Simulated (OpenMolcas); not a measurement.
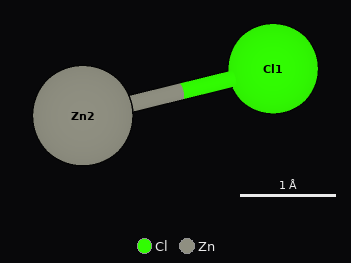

Figure 1. The structure (ball-and-stick view, seen at a tilt; atoms are numbered from 1 in the order of the input). Sticks mark near contacts. Bond lengths as drawn: Cl–Zn 2.21 Å.

**ZnCl (charge +1): single-point calculation (part 1 of 3)**

The run: single-point calculation of ZnCl, charge +1. Method and program: CCSD/ANO-R1, RHF, BSS (OpenMolcas 26.06).

The geometry is that of the parent species in another charge or spin state. The geometry comes from this level: GFN2-xTB.

### The input
```
&GATEWAY
BasisSet
Cl.ANO-R1....
Cl1 -0.941370 0.310960 -0.487770 angstrom
End of Basis
BasisSet
Zn.ANO-R1....
Zn2 0.941370 -0.310960 0.487770 angstrom
End of Basis
Finite
RBSS
&SEWARD
Expert
&SCF
Charge = 1
PrOrbitals = 0
&RASSCF
FileOrb = $Project.ScfOrb
Spin = 1
Nactel = 0 0 0
Inactive = 23
Ras2 = 0
OutOrbitals = Canonical
OrbListing = NoCore
&MOTRA
JobIph
Frozen = 10
&CCSDT
CCSD
Iterations = 50
Extrapolation = 5 4
```

Run on 1 thread of Arm Neoverse V2, 24 GiB of memory available, shared host.

Launched with:
```bash
export MOLCAS_MEM=1860
pymolcas test.inp > test.log
```

### The program's output
```
--- Start Module: gateway ---

                                              &GATEWAY

                       available to each process: 1.9 GB of memory, 1 thread

++    Symmetry information:
      ---------------------

                    Character Table for C1

                             E
                    a        1  x, y, xy, Rz, z, xz, Ry, yz, Rx, I
--

++    Basis set information:
      ----------------------

      Basis set label: CL.ANO-R...4S3P1D.

      Electronic valence basis set:
      ------------------
      Associated Effective Charge  17.000000 au
      Associated Actual Charge     17.000000 au
      Nuclear Model: Finite nucleus - Gaussian distribution
        Gaussian exponent, Xi/bohr**(-2):  3.84638E+08

      Shell  nPrim  nBasis  Cartesian Spherical Contaminant
         s      17       4        X
         p      11       3        X
         d       7       1                 X

      Basis set label: ZN.ANO-R...5S4P2D1F.

      Electronic valence basis set:
      ------------------
      Associated Effective Charge  30.000000 au
      Associated Actual Charge     30.000000 au
      Nuclear Model: Finite nucleus - Gaussian distribution
        Gaussian exponent, Xi/bohr**(-2):  2.74190E+08

      Shell  nPrim  nBasis  Cartesian Spherical Contaminant
         s      20       5        X
         p      13       4        X
         d       9       2                 X
         f       5       1                 X
--

++    Molecular structure info:
      -------------------------

                    ************************************************
                    **** Cartesian Coordinates / bohr, angstrom ****
                    ************************************************

     Center  Label                x              y              z                     x              y              z
        1      CL1             -1.778931       0.587629      -0.921752             -0.941370       0.310960      -0.487770
        2      ZN2              1.778931      -0.587629       0.921752              0.941370      -0.310960       0.487770
--

            Nuclear Potential Energy            122.12941235 au

--- Stop Module: gateway /rc=_RC_ALL_IS_WELL_ ---

--- Start Module: seward ---

                                              &SEWARD

                       available to each process: 1.9 GB of memory, 1 thread

 ###############################################################################
 ###    WARNING:  EXPERT option is ON!                                       ###
 ###############################################################################
               SEWARD will generate:
                  Multipole Moment integrals up to order  2
                  Kinetic Energy integrals
                  Nuclear Attraction integrals (finite nuclei - Gaussian type)
                  One-Electron Hamiltonian integrals
                  Velocity integrals
                  Relativistic BSS integrals
                  Orbital angular momentum around (  0.5209  -0.1721   0.2699 )
                  Velocity quadrupole around (  0.5209  -0.1721   0.2699 )
                  Atomic mean-field integrals
                  Two-Electron Repulsion integrals

                   Integrals are discarded if absolute value <: 1.00E-14
                   Integral cutoff threshold is set to       <: 1.00E-16

            Nuclear Potential Energy            122.12941235 au

      Basis set specifications :
      Symmetry species         a
      Basis functions           52

--- Stop Module: seward /rc=_RC_ALL_IS_WELL_ ---
--- Module seward spent 2 seconds ---

--- Start Module: scf ---

                                                &SCF

                       available to each process: 1.9 GB of memory, 1 thread

++    Input section:
      --------------

      Header of the integral files:

      Cartesian coordinates in angstrom:
      -----------------------------------------------------
      No.  Label        X            Y            Z
      -----------------------------------------------------
       1   CL1       -0.94137000   0.31096000  -0.48777000
       2   ZN2        0.94137000  -0.31096000   0.48777000
      -----------------------------------------------------
      Nuclear repulsion energy =  122.12941235
--

++    Orbital specifications:
      -----------------------

      Symmetry species               1
                                     a
      Frozen orbitals                0
      Aufbau                        23
      Start temperature = 0.500
      End temperature   = 0.010
      Temperature Factor= 0.460
      Deleted orbitals               0
      Total number of orbitals      52
      Number of basis functions     52
--

      Molecular charge                           1.000

++    Optimization specifications:
      ----------------------------

      SCF Algorithm: Conventional
      Minimized density differences are used
      Number of density matrices in core                 5
      Maximum number of NDDO SCF iterations            400
      Maximum number of HF SCF iterations              400
      Threshold for SCF energy change             1.00E-09
      Threshold for density matrix                1.00E-04
      Threshold for Fock matrix                   1.50E-04
      Threshold for linear dependence             1.00E-09
      Threshold at which DIIS is turned on        1.50E-01
      Maximum depth in the DIIS procedure                5
      Maximum depth in the BFGS Hessian update          30
      Threshold at which QNR/C2DIIS is turned on  7.50E-02
      Threshold for Norm(delta) (QNR/C2DIIS)      1.00E-03
      All orbitals punched on: SCFORB
--

      Input vectors read from INPORB
      Orbital file label: *Guess orbitals

++ Convergence information
                                   SCF        iterations: Energy and convergence statistics

Iter     Tot. SCF        One-elec.       Two-elec.     Energy      Max Dij or  Max Fij      DNorm      TNorm      AccCon     Time
         Energy          Energy          Energy        Change      Delta Norm                                                in Sec.

 The total and one-electron energies are shifted by a value of      2000. a.u.

   1  -253.784279111 -1351.850152459   975.936460995   0.00E+00    2.24E-01*   7.56E-01*    9.63E+00   2.73E+02   None         0.
   2  -253.073206248 -1385.817636875  1010.615018274   7.11E-01*   1.91E-01*   2.94E-02*    1.64E+00   2.79E+02   EDIIS        0.
   3  -254.227083537 -1386.974535436  1010.618039547  -1.15E+00*   1.47E-01*   2.65E-01*    8.40E-01   2.79E+02   EDIIS        0.
   4  -254.598863223 -1359.478272074   982.749996498  -3.72E-01*   2.63E-01*   3.60E-01*    1.69E+00   2.74E+02   EDIIS        0.
   5  -254.808415233 -1380.283537085  1003.345709499  -2.10E-01*   8.85E-02*   1.61E-01*    7.80E-01   2.78E+02   EDIIS        0.
   6  -254.851230440 -1365.100314588   988.119671794  -4.28E-02*   2.98E-02*   8.96E-02*    3.33E-01   2.75E+02   EDIIS        0.
   7  -254.890686102 -1373.849427827   996.829329372  -3.95E-02*   2.61E-02*   4.01E-02*    8.69E-02   2.77E+02   EDIIS        0.
   8  -254.890495724 -1369.930492298   992.910584221   1.90E-04*   1.04E-02*   2.07E-02*    1.46E-02   2.76E+02   EDIIS        0.

       Fermi aufbau procedure completed!
      nOcc=   23

   9  -254.894198605 -1371.952883441   994.929272484  -3.70E-03*   4.24E-03*   9.30E-04*    1.92E-03   2.76E+02   c2DIIS       0.
  10  -254.894218959 -1371.967736402   994.944105089  -2.04E-05*   1.78E-03*   5.53E-04*    8.86E-04   2.76E+02   QNRc2DIIS    0.
  11  -254.894224279 -1371.974647114   994.951010482  -5.32E-06*   2.00E-03*   2.59E-04*    5.25E-04   2.76E+02   QNRc2DIIS    0.
  12  -254.894226274 -1371.970791119   994.947152491  -2.00E-06*   1.21E-04    1.63E-04*    1.49E-04   2.76E+02   QNRc2DIIS    0.
  13  -254.894226353 -1371.979707411   994.956068704  -7.90E-08*   5.95E-05    4.34E-05     3.47E-05   2.76E+02   QNRc2DIIS    0.
  14  -254.894226361 -1371.976749344   994.953110630  -7.78E-09*   2.45E-05    1.09E-05     3.48E-04   2.76E+02   QNRc2DIIS    0.
  15  -254.894226362 -1371.977233416   994.953594701  -1.17E-09*   2.33E-06    1.16E-06     4.46E-03   2.76E+02   QNRc2DIIS    0.
  16  -254.894226362 -1371.977251052   994.953612336  -1.68E-11    1.28E-06    4.95E-07     3.44E-03   2.76E+02   QNRc2DIIS    0.

       Convergence after  16 Iterations
--

 *****************************************************************************************************************************
 *                                             SCF/KS-DFT Program, Final results                                             *
 *                                                       Final Results                                                       *
 *****************************************************************************************************************************

::    Total SCF energy                              -2254.8942263623
      One-electron energy                           -3371.9772510516
      Two-electron energy                             994.9536123363
      Nuclear repulsion energy                        122.1294123531
      Kinetic energy (interpolated)                  2356.7606001186
      Virial theorem                                    0.9567769532
      Total spin, S(S+1)                                0.0000000000
      Total spin, S                                     0.0000000000
      Max non-diagonal density matrix element           0.0000019024
      Max non-diagonal Fock matrix element              0.0000003194

      No orbitals printed

++    Molecular charges:
      ------------------

      Mulliken charges per centre
      ---------------------------

                CL1     ZN2
      Total   17.2779 28.7221

      N-E     -0.2779  1.2779

      Total electronic charge=   46.000000

      Total            charge=    1.000000
--

++    Static properties:
      ------------------

      LoProp Charges per center

                   CL1      ZN2
      Nuclear     17.0000  30.0000
      Electronic -17.3776 -28.6224

      Total       -0.3776   1.3776
--

++    Natural Bond Order analysis
      ---------------------------
      Based on LoProp computed density
      -------------------------------------------------------------------------------------
      Atom A       Atom B       Bond Order
      -------------------------------------------------------------------------------------
      NBO located      1.014 non-bonded electrons on atom CL1
      NBO located      1.000 non-bonded electrons on atom CL1
      NBO located      1.000 non-bonded electrons on atom CL1
      NBO located      1.000 non-bonded electrons on atom CL1
      NBO located      1.000 non-bonded electrons on atom CL1
      NBO located      1.000 non-bonded electrons on atom CL1
      NBO located      1.009 non-bonded electrons on atom ZN2
      NBO located      0.998 non-bonded electrons on atom ZN2
      NBO located      0.999 non-bonded electrons on atom ZN2
      NBO located      1.001 non-bonded electrons on atom ZN2
      NBO located      1.000 non-bonded electrons on atom ZN2
      NBO located      1.000 non-bonded electrons on atom ZN2
      NBO located      1.000 non-bonded electrons on atom ZN2
      NBO located      1.000 non-bonded electrons on atom ZN2
      NBO located      1.000 non-bonded electrons on atom ZN2
      NBO located      1.000 non-bonded electrons on atom ZN2
      NBO located      1.000 non-bonded electrons on atom ZN2
      NBO located      1.000 non-bonded electrons on atom ZN2
      NBO located      1.000 non-bonded electrons on atom ZN2
      NBO located      1.000 non-bonded electrons on atom ZN2
      The remaining    3.250 electrons are to be considered as diffuse
--

++    Molecular properties:
      ---------------------

      Charge (e):
                      =    1.0000
      Dipole Moment (debye):
      Origin of the operator (angstrom)=    0.2757   -0.0911    0.1428
                   X=  6.1401E+00               Y= -2.0282E+00               Z=  3.1815E+00           Total=  7.2066E+00
      Center of Charge (angstrom)
                     X=    1.55398498               Y=   -0.51332330               Z=    0.80519587
      Quadrupole Moment (debye*angstrom):
      Origin of the operator (angstrom)=    0.2757   -0.0911    0.1428
                  XX= -1.7007E+01              XY= -1.7200E+00              XZ=  2.6979E+00              YY= -2.1645E+01
                  YZ= -8.9121E-01              ZZ= -2.0816E+01
      In traceless form (debye*angstrom)
                  XX=  4.2239E+00              XY= -2.5800E+00              XZ=  4.0469E+00              YY= -2.7343E+00
                  YZ= -1.3368E+00              ZZ= -1.4896E+00
--

--- Stop Module: scf /rc=_RC_ALL_IS_WELL_ ---

--- Start Module: rasscf ---

                                              &RASSCF

                       available to each process: 1.9 GB of memory, 1 thread

      Header of the ONEINT file:
      --------------------------

      OrdInt status: non-squared

      Cartesian coordinates in angstrom:
      -----------------------------------------------------
      No.  Label        X            Y            Z
      -----------------------------------------------------
       1   CL1       -0.94137000   0.31096000  -0.48777000
       2   ZN2        0.94137000  -0.31096000   0.48777000
      -----------------------------------------------------
      Nuclear repulsion energy =  122.12941235

++    Wave function specifications:
      -----------------------------

      Number of closed shell electrons          46
      Number of electrons in active shells       0
      Max number of holes in RAS1 space          0
      Max nr of electrons in RAS3 space          0
      Number of inactive orbitals               23
      Number of active orbitals                  0
      Number of secondary orbitals              29
      Spin quantum number                      0.0
      State symmetry                             1
--

++    Orbital specifications:
      -----------------------

      Symmetry species                           1
                                                 a
      Frozen orbitals                            0
      Inactive orbitals                         23
      Active orbitals                            0
      RAS1 orbitals                              0
      RAS2 orbitals                              0
      RAS3 orbitals                              0
      Secondary orbitals                        29
      Deleted orbitals                           0
      Number of basis functions                 52
--

++    CI expansion specifications:
      ----------------------------

      Number of CSFs                             1
      Number of spin combinations                1
      Number of determinants                     1
      Number of root(s) required                 1
      Root chosen for geometry opt.              1
      CI root used                               1

      highest root included in the CI            1
      max. size of the explicit Hamiltonian      1
--

++    Optimization specifications:
      ----------------------------

      RASSCF algorithm: Conventional
      Maximum number of macro iterations       200
      Maximum number of SX iterations          100
      Threshold for RASSCF energy            1.000E-08
      Threshold for max MO rotation          1.000E-01
      Threshold for max BLB element          1.000E-04
      Level shift parameter                  5.000E-01
      Make Quasi-Newton update
--

      The MO-coefficients are taken from the file:
      test.ScfOrb
      Title: SCF orbitals

      Total molecular charge    1.00
```

Run time: the OpenMolcas run behind this (2 atoms in its input) needed 7.5 s of wall time on one thread of Arm Neoverse V2. The machine was shared with other jobs.
